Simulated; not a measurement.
## Nudged elastic band of NaCu12 (part 1 of 3)

NaCu12 (slab, 13 atoms in the cell), computed with DFT PBE, scalar-relativistic, plane waves, PAW, no spin polarisation.

The input holds or restrains some coordinates. It belongs to a series of runs on one base structure; here: band between the two ends. Figures and captions count atoms from 1; the log counts them from 0 in places.

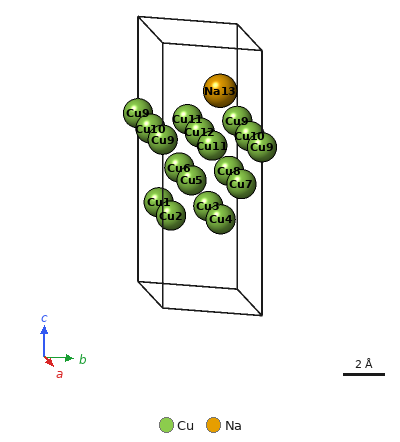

The starting structure (spheres-only view of the cell of the calculation, with the vacuum cut short, seen slightly off an axis; atoms are numbered from 1 in the order of the input). An atom can appear more than once, as a periodic image.

Results in brief

```json
{"quantity": "outcome", "value": "converged under the restraints of the input"}
{"quantity": "barrier, forward", "value": "0.005 eV"}
{"quantity": "barrier, backward", "value": "0.005 eV"}
{"quantity": "electrons treated", "value": "237"}
{"quantity": "hardware", "value": "4 threads of Intel Xeon (Sapphire Rapids), 16 GiB of memory available, shared host"}
{"quantity": "wall time", "value": "10 min (CPU time 37 min)"}
{"quantity": "peak memory", "value": "3.1 GiB"}
```

Input file
```yaml
crystal:
  lattice:
    - [5.105311, 0.0, 0.0]
    - [2.552655, 4.421329, 0.0]
    - [0.0, 0.0, 17.168469]
  atoms:
    - { symbol: Cu, position: [0.1666667, 0.1666667, 0.0582463] }
    - { symbol: Cu, position: [0.6666667, 0.1666667, 0.0582463] }
    - { symbol: Cu, position: [0.1666667, 0.6666667, 0.0582463] }
    - { symbol: Cu, position: [0.6666667, 0.6666667, 0.0582463] }
    - { symbol: Cu, position: [-0.16587704, 0.33182405, 0.18017776] }
    - { symbol: Cu, position: [0.3332558, 0.3332152, 0.17892206] }
    - { symbol: Cu, position: [-0.16595734, 0.8340549, 0.18028508] }
    - { symbol: Cu, position: [0.33183308, 0.83412458, 0.18019184] }
    - { symbol: Cu, position: [-1.616e-05, -2.106e-05, 0.30698922] }
    - { symbol: Cu, position: [0.49879148, 0.00227108, 0.30088767] }
    - { symbol: Cu, position: [0.00234162, 0.49874694, 0.30082942] }
    - { symbol: Cu, position: [0.49861178, 0.49859328, 0.30045561] }
    - { symbol: Na, position: [0.66387732, 0.66228904, 0.44138253] }
basis:
  ecutwfc: 420.0
kpoints:
  mp_grid: { grid: [4, 4, 1] }
hamiltonian:
  xc: pbe
scf:
  occupations: { method: fermi_dirac, width: 0.1 }
  lower_state_search: "off"
neb:
  images: 5
  f_tol: 0.03
  initial_path: idpp
  max_iterations: 61
  spring: 2.0
  constraints: [{ sites: [0, 1, 2, 3] }]
  final_atoms:
    - { symbol: Cu, position: [0.16666667, 0.16666668, 0.05824631] }
    - { symbol: Cu, position: [0.66666665, 0.16666672, 0.05824631] }
    - { symbol: Cu, position: [0.16666668, 0.6666667, 0.05824631] }
    - { symbol: Cu, position: [0.66666666, 0.66666673, 0.05824631] }
    - { symbol: Cu, position: [-0.16806007, 0.33403005, 0.18018532] }
    - { symbol: Cu, position: [0.33403004, 0.33403008, 0.18018532] }
    - { symbol: Cu, position: [-0.16666664, 0.83333335, 0.17903825] }
    - { symbol: Cu, position: [0.33403006, 0.83193996, 0.18018532] }
    - { symbol: Cu, position: [0.00094943, 0.00094943, 0.30071074] }
    - { symbol: Cu, position: [0.49810112, 0.00094946, 0.30071074] }
    - { symbol: Cu, position: [0.00094945, 0.49810115, 0.30071074] }
    - { symbol: Cu, position: [0.5, 0.50000005, 0.30703756] }
    - { symbol: Na, position: [0.83333333, 0.83333342, 0.44142798] }
  order_check: true
```

Command:
```bash
dft run input.yaml --threads 4 --pin off --max-ram 10240MiB --backend cpu --events-out ev --progress --plain --runs-dir out
```

What the program printed
```
Warning: neb: disabling space-group detection — the band's intermediate images generally break the endpoint symmetry, so no spatial operation reduces the k-mesh or symmetrises the density, except that a semilocal band can use its path's symmetry ahead of convergence; time reversal is kept, so that k and −k are solved as one point where they differ and the mesh holds both, and exact exchange and, on two spinor components, a DFT+U term hold to it where the run has them: on two components no moment then forms, and a state that bears one, which a typed moment (crystal.atoms[].spin; refused beside efield: under a hybrid functional) reaches, can lie lower, under hf by electronvolts; crystal.symmetry.detect: false (a key that needs symmetry detection or time reversal refuses this as the deck is read) with time_reversal: false beside it drops time reversal too
Engine: dft, x86_64-unknown-linux-gnu
Pseudopotentials: kind: paw
Pseudopotential: Cu, paw, valence charge 19, recommended cutoff 420 eV (normal), Cu.paw
Pseudopotential: Na, paw, valence charge 9, recommended cutoff 420 eV (normal), Na.paw
Functional definition: PBE
  parameter kappa = 0.804
  parameter beta = 0.06672455060314922
  exchange = pbe_x(kappa = kappa, mu = beta*pi^2/3)
  correlation = pbe_c(beta = beta)
parallel-image band execution: 2 concurrent image workers
NEB image 0
Crystal: 13 atoms, lattice volume = 387.531 Å³
Basis set: ecut = 420 eV, 7671 PW (Γ), exchange–correlation on 72×72×240 points (8 copies of the dense FFT grid, shifted against one another)
Bands: 143, of which v1, the nominal top of the filled ones, is band 119 counted from 1 (118 counted from 0)
Symmetry: 1 space group operations
k-points: 10 of 16 (time reversal used)
Non-local potential: Cu, projectors of the file, l = 0: 3, l = 1: 2, l = 2: 3, l = 3: 1
Non-local potential: Na, projectors of the file, l = 0: 3, l = 1: 2, l = 2: 1
PAW form: soft (Blöchl's): semilocal exchange-correlation on the pseudo side does not see the compensation charge
PAW one-centre angular grid: Cu, 590 points (default); XC on 64 Gauss nodes
PAW one-centre angular grid: Na, 110 points (default); XC on 64 Gauss nodes
Initial density: superposition of atomic densities (neutral atoms: chi_scale 0, normalization atom), corrected by the library's trained network
Initial wavefunctions: pseudopotential atomic-orbital guess
Functional: x = pbe(κ = 0.804, μ = 0.2195149727645171), c = pbe(β = 0.06672455060314922)
SCF iter   1: F=—  HF=-80985.676840 eV  |F-HF|=—  |Δ(HF+E_count)|=         —  Δρ=7.96e-3  dr2=4.52e0  ethr=1.77e-3  ⟨swp⟩=6.1  Hψ=5517  notcnv=0  defer=34
preconditioner: auto → LDOS  [metal: Δε(μ)=0.019 eV  Ē_g=8.584 eV  σ=0.100 eV  W_gap=0.05  n_scr=96 (ndim 8)  ℏωp=22.2 eV  f_vac=0.544  D(μ)=8.79/eV (n_scr^D=52)  β→1.0]
SCF iter   2: F=—  HF=-80985.451214 eV  |F-HF|=—  |Δ(HF+E_count)|=   2.26e-1  Δρ=1.06e-2  dr2=5.12e-1  ethr=1.77e-3  ⟨swp⟩=2.7  Hψ=1775  notcnv=0  defer=120
SCF iter   3: F=—  HF=-80985.464841 eV  |F-HF|=—  |Δ(HF+E_count)|=   1.36e-2  Δρ=8.22e-3  dr2=2.46e-1  ethr=2.16e-4  ⟨swp⟩=2.0  Hψ=2062  notcnv=0  defer=120
SCF iter   4: F=—  HF=-80985.429623 eV  |F-HF|=—  |Δ(HF+E_count)|=   3.52e-2  Δρ=4.67e-3  dr2=9.00e-2  ethr=1.04e-4  ⟨swp⟩=2.0  Hψ=2075  notcnv=0  defer=120
SCF iter   5: F=—  HF=-80985.423413 eV  |F-HF|=—  |Δ(HF+E_count)|=   6.21e-3  Δρ=1.21e-3  dr2=1.04e-2  ethr=3.80e-5  ⟨swp⟩=2.3  Hψ=1757  notcnv=0  defer=120
SCF iter   6: F=—  HF=-80985.424156 eV  |F-HF|=—  |Δ(HF+E_count)|=   7.43e-4  Δρ=9.24e-4  dr2=2.63e-3  ethr=4.41e-6  ⟨swp⟩=2.0  Hψ=2035  notcnv=0  defer=120
SCF iter   7: F=—  HF=-80985.423911 eV  |F-HF|=—  |Δ(HF+E_count)|=   2.45e-4  Δρ=2.04e-4  dr2=1.49e-4  ethr=1.11e-6  ⟨swp⟩=2.0  Hψ=2015  notcnv=0  defer=120
SCF iter   8: F=—  HF=-80985.423928 eV  |F-HF|=—  |Δ(HF+E_count)|=   1.66e-5  Δρ=8.33e-5  dr2=2.99e-5  ethr=6.29e-8  ⟨swp⟩=2.0  Hψ=1980  notcnv=0  defer=120
SCF iter   9: F=—  HF=-80985.423794 eV  |F-HF|=—  |Δ(HF+E_count)|=   1.34e-4  Δρ=2.34e-5  dr2=4.36e-6  ethr=1.26e-8  ⟨swp⟩=2.0  Hψ=1981  notcnv=0  defer=117
SCF iter  10: F=—  HF=-80985.423794 eV  |F-HF|=—  |Δ(HF+E_count)|=   1.77e-7  Δρ=1.18e-5  dr2=1.08e-6  ethr=1.84e-9  ⟨swp⟩=2.4  Hψ=2010  notcnv=0  defer=117
SCF iter  11: F=—  HF=-80985.423794 eV  |F-HF|=—  |Δ(HF+E_count)|=   7.82e-7  Δρ=7.81e-6  dr2=2.60e-7  ethr=4.54e-10  ⟨swp⟩=2.7  Hψ=2028  notcnv=0  defer=117
SCF iter  12: F=—  HF=-80985.423794 eV  |F-HF|=—  |Δ(HF+E_count)|=   6.83e-8  Δρ=7.87e-6  dr2=2.35e-7  ethr=4.22e-11  ⟨swp⟩=5.0  Hψ=5103  notcnv=0
SCF iter  13: F=-80985.423794 eV  HF=-80985.423794 eV  |F-HF|=2.59e-8  |Δ(HF+E_count)|=   1.74e-8  Δρ=2.60e-6  dr2=5.07e-8  ethr=4.22e-11  ⟨swp⟩=3.1  Hψ=4828  notcnv=0
SCF 1 converged in 13 iterations: F = -80985.423794 eV  dr2 = 5.07e-8
  greatest PAW one-centre occupation: 1.000 electrons in one spin orbital (limit 2), on the Cu atom at site 8 (counted from 0), in its partial waves of l = 0
NSCF: frozen V_eff on 10 k-points
NEB image 6
SCF iter   1: F=—  HF=-80985.662604 eV  |F-HF|=—  |Δ(HF+E_count)|=         —  Δρ=7.60e-3  dr2=4.19e0  ethr=1.77e-3  ⟨swp⟩=6.1  Hψ=5536  notcnv=0  defer=39
preconditioner: auto → LDOS  [metal: Δε(μ)=0.021 eV  Ē_g=8.588 eV  σ=0.100 eV  W_gap=0.05  n_scr=96 (ndim 8)  ℏωp=22.2 eV  f_vac=0.544  D(μ)=8.75/eV (n_scr^D=52)  β→1.0]
SCF iter   2: F=—  HF=-80985.448778 eV  |F-HF|=—  |Δ(HF+E_count)|=   2.14e-1  Δρ=1.01e-2  dr2=4.64e-1  ethr=1.77e-3  ⟨swp⟩=2.7  Hψ=1772  notcnv=0  defer=120
SCF iter   3: F=—  HF=-80985.466810 eV  |F-HF|=—  |Δ(HF+E_count)|=   1.80e-2  Δρ=8.49e-3  dr2=2.41e-1  ethr=1.96e-4  ⟨swp⟩=2.0  Hψ=2062  notcnv=0  defer=120
SCF iter   4: F=—  HF=-80985.430067 eV  |F-HF|=—  |Δ(HF+E_count)|=   3.67e-2  Δρ=4.56e-3  dr2=8.47e-2  ethr=1.01e-4  ⟨swp⟩=2.0  Hψ=2075  notcnv=0  defer=120
SCF iter   5: F=—  HF=-80985.424074 eV  |F-HF|=—  |Δ(HF+E_count)|=   5.99e-3  Δρ=1.18e-3  dr2=9.91e-3  ethr=3.58e-5  ⟨swp⟩=2.0  Hψ=1730  notcnv=0  defer=120
SCF iter   6: F=—  HF=-80985.424684 eV  |F-HF|=—  |Δ(HF+E_count)|=   6.10e-4  Δρ=7.83e-4  dr2=1.86e-3  ethr=4.18e-6  ⟨swp⟩=2.0  Hψ=2019  notcnv=0  defer=120
SCF iter   7: F=—  HF=-80985.424545 eV  |F-HF|=—  |Δ(HF+E_count)|=   1.39e-4  Δρ=1.84e-4  dr2=1.15e-4  ethr=7.83e-7  ⟨swp⟩=2.0  Hψ=2019  notcnv=0  defer=120
SCF iter   8: F=—  HF=-80985.424542 eV  |F-HF|=—  |Δ(HF+E_count)|=   2.97e-6  Δρ=8.52e-5  dr2=2.93e-5  ethr=4.87e-8  ⟨swp⟩=2.2  Hψ=1983  notcnv=0  defer=120
SCF iter   9: F=—  HF=-80985.424443 eV  |F-HF|=—  |Δ(HF+E_count)|=   9.92e-5  Δρ=2.47e-5  dr2=4.29e-6  ethr=1.24e-8  ⟨swp⟩=2.0  Hψ=2019  notcnv=0  defer=117
SCF iter  10: F=—  HF=-80985.424443 eV  |F-HF|=—  |Δ(HF+E_count)|=   2.79e-7  Δρ=1.07e-5  dr2=9.33e-7  ethr=1.81e-9  ⟨swp⟩=2.4  Hψ=1934  notcnv=0  defer=117
SCF iter  11: F=—  HF=-80985.424444 eV  |F-HF|=—  |Δ(HF+E_count)|=   7.86e-7  Δρ=7.67e-6  dr2=2.39e-7  ethr=3.94e-10  ⟨swp⟩=2.7  Hψ=2049  notcnv=0  defer=117
SCF iter  12: F=—  HF=-80985.424444 eV  |F-HF|=—  |Δ(HF+E_count)|=   1.08e-7  Δρ=6.79e-6  dr2=1.76e-7  ethr=4.22e-11  ⟨swp⟩=5.0  Hψ=4993  notcnv=0
SCF iter  13: F=-80985.424444 eV  HF=-80985.424444 eV  |F-HF|=4.51e-9  |Δ(HF+E_count)|=   4.51e-8  Δρ=2.26e-6  dr2=3.95e-8  ethr=4.22e-11  ⟨swp⟩=3.1  Hψ=4996  notcnv=0
SCF 2 converged in 13 iterations: F = -80985.424444 eV  dr2 = 3.95e-8
  greatest PAW one-centre occupation: 1.000 electrons in one spin orbital (limit 2), on the Cu atom at site 11 (counted from 0), in its partial waves of l = 0
[...]
NSCF: frozen V_eff on 10 k-points
NEB end point (image 0): max|allowed force component| = 4.537e-3 eV/Å (the criterion of neb.relax_end_points is 1.000e-2)
NEB end point (image 6): max|allowed force component| = 6.723e-3 eV/Å (the criterion of neb.relax_end_points is 1.000e-2)
NEB image 1
preconditioner: auto → LDOS  [metal: Δε(μ)=0.018 eV  Ē_g=8.574 eV  σ=0.100 eV  W_gap=0.05  n_scr=96 (ndim 8)  ℏωp=22.2 eV  f_vac=0.544  D(μ)=8.84/eV (n_scr^D=52)  β→1.0]
NEB image 2
preconditioner: auto → LDOS  [metal: Δε(μ)=0.015 eV  Ē_g=8.571 eV  σ=0.100 eV  W_gap=0.04  n_scr=96 (ndim 8)  ℏωp=22.2 eV  f_vac=0.544  D(μ)=8.87/eV (n_scr^D=52)  β→1.0]
NEB image 3
preconditioner: auto → LDOS  [metal: Δε(μ)=0.014 eV  Ē_g=8.572 eV  σ=0.100 eV  W_gap=0.04  n_scr=96 (ndim 8)  ℏωp=22.2 eV  f_vac=0.544  D(μ)=8.86/eV (n_scr^D=52)  β→1.0]
  greatest PAW one-centre occupation: 1.000 electrons in one spin orbital (limit 2), on the Cu atom at site 0 (counted from 0), in its partial waves of l = 0
NEB image 4
preconditioner: auto → LDOS  [metal: Δε(μ)=0.016 eV  Ē_g=8.572 eV  σ=0.100 eV  W_gap=0.04  n_scr=96 (ndim 8)  ℏωp=22.2 eV  f_vac=0.544  D(μ)=8.85/eV (n_scr^D=52)  β→1.0]
NEB image 5
preconditioner: auto → LDOS  [metal: Δε(μ)=0.018 eV  Ē_g=8.577 eV  σ=0.100 eV  W_gap=0.05  n_scr=96 (ndim 8)  ℏωp=22.2 eV  f_vac=0.544  D(μ)=8.82/eV (n_scr^D=52)  β→1.0]
NEB iter   1: max|band force component| = 2.172e-1 eV/Å  barrier→ = 0.0261 eV  barrier← = 0.0267 eV  CI = image 3  Δτ_max = 0.0462 Å  (91 SCF iters)
NEB image 1
Initial density: handed on by an earlier stage of this run
Initial wavefunctions: those handed on with the density
preconditioner: auto → LDOS  [metal: Δε(μ)=0.011 eV  Ē_g=8.429 eV  σ=0.100 eV  W_gap=0.03  n_scr=96 (ndim 8)  ℏωp=22.2 eV  f_vac=0.543  D(μ)=9.06/eV (n_scr^D=64)  β→1.0]
NEB image 2
preconditioner: auto → LDOS  [metal: Δε(μ)=0.017 eV  Ē_g=8.425 eV  σ=0.100 eV  W_gap=0.04  n_scr=96 (ndim 8)  ℏωp=22.2 eV  f_vac=0.543  D(μ)=9.13/eV (n_scr^D=64)  β→1.0]
NEB image 3
preconditioner: auto → LDOS  [metal: Δε(μ)=0.014 eV  Ē_g=8.424 eV  σ=0.100 eV  W_gap=0.03  n_scr=96 (ndim 8)  ℏωp=22.2 eV  f_vac=0.542  D(μ)=9.15/eV (n_scr^D=64)  β→1.0]
NEB image 4
preconditioner: auto → LDOS  [metal: Δε(μ)=0.008 eV  Ē_g=8.425 eV  σ=0.100 eV  W_gap=0.02  n_scr=96 (ndim 8)  ℏωp=22.2 eV  f_vac=0.543  D(μ)=9.11/eV (n_scr^D=64)  β→1.0]
NEB image 5
preconditioner: auto → LDOS  [metal: Δε(μ)=0.014 eV  Ē_g=8.421 eV  σ=0.100 eV  W_gap=0.04  n_scr=96 (ndim 8)  ℏωp=22.2 eV  f_vac=0.543  D(μ)=9.04/eV (n_scr^D=64)  β→1.0]
NEB iter   2: max|band force component| = 1.383e-1 eV/Å  barrier→ = 0.0146 eV  barrier← = 0.0153 eV  CI = image 3  Δτ_max = 0.1178 Å  (41 SCF iters)
NEB image 1
preconditioner: auto → LDOS  [metal: Δε(μ)=0.013 eV  Ē_g=8.441 eV  σ=0.100 eV  W_gap=0.03  n_scr=96 (ndim 8)  ℏωp=22.2 eV  f_vac=0.543  D(μ)=8.93/eV (n_scr^D=64)  β→1.0]
NEB image 2
preconditioner: auto → LDOS  [metal: Δε(μ)=0.012 eV  Ē_g=8.447 eV  σ=0.100 eV  W_gap=0.03  n_scr=96 (ndim 8)  ℏωp=22.2 eV  f_vac=0.543  D(μ)=8.89/eV (n_scr^D=52)  β→1.0]
NEB image 3
preconditioner: auto → LDOS  [metal: Δε(μ)=0.010 eV  Ē_g=8.451 eV  σ=0.100 eV  W_gap=0.02  n_scr=96 (ndim 8)  ℏωp=22.2 eV  f_vac=0.543  D(μ)=8.85/eV (n_scr^D=52)  β→1.0]
NEB image 4
preconditioner: auto → LDOS  [metal: Δε(μ)=0.004 eV  Ē_g=8.448 eV  σ=0.100 eV  W_gap=0.01  n_scr=96 (ndim 8)  ℏωp=22.2 eV  f_vac=0.543  D(μ)=8.87/eV (n_scr^D=52)  β→1.0]
NEB image 5
preconditioner: auto → LDOS  [metal: Δε(μ)=0.016 eV  Ē_g=8.432 eV  σ=0.100 eV  W_gap=0.04  n_scr=96 (ndim 8)  ℏωp=22.2 eV  f_vac=0.543  D(μ)=8.91/eV (n_scr^D=52)  β→1.0]
NEB iter   3: max|band force component| = 5.147e-2 eV/Å  barrier→ = 0.0055 eV  barrier← = 0.0062 eV  CI = image 3  Δτ_max = 0.0200 Å  (47 SCF iters)
NEB image 1
preconditioner: auto → LDOS  [metal: Δε(μ)=0.014 eV  Ē_g=8.436 eV  σ=0.100 eV  W_gap=0.04  n_scr=96 (ndim 8)  ℏωp=22.2 eV  f_vac=0.543  D(μ)=8.97/eV (n_scr^D=64)  β→1.0]
NEB image 2
preconditioner: auto → LDOS  [metal: Δε(μ)=0.015 eV  Ē_g=8.434 eV  σ=0.100 eV  W_gap=0.04  n_scr=96 (ndim 8)  ℏωp=22.2 eV  f_vac=0.543  D(μ)=8.97/eV (n_scr^D=64)  β→1.0]
NEB image 3
preconditioner: auto → LDOS  [metal: Δε(μ)=0.012 eV  Ē_g=8.433 eV  σ=0.100 eV  W_gap=0.03  n_scr=96 (ndim 8)  ℏωp=22.2 eV  f_vac=0.543  D(μ)=8.97/eV (n_scr^D=64)  β→1.0]
NEB image 4
preconditioner: auto → LDOS  [metal: Δε(μ)=0.009 eV  Ē_g=8.426 eV  σ=0.100 eV  W_gap=0.02  n_scr=96 (ndim 8)  ℏωp=22.2 eV  f_vac=0.543  D(μ)=8.95/eV (n_scr^D=64)  β→1.0]
NEB image 5
preconditioner: auto → LDOS  [metal: Δε(μ)=0.017 eV  Ē_g=8.427 eV  σ=0.100 eV  W_gap=0.04  n_scr=96 (ndim 8)  ℏωp=22.2 eV  f_vac=0.543  D(μ)=8.94/eV (n_scr^D=64)  β→1.0]
NEB image 1
NSCF: frozen V_eff on 10 k-points
NEB image 2
NSCF: frozen V_eff on 10 k-points
NEB image 4
NSCF: frozen V_eff on 10 k-points
```
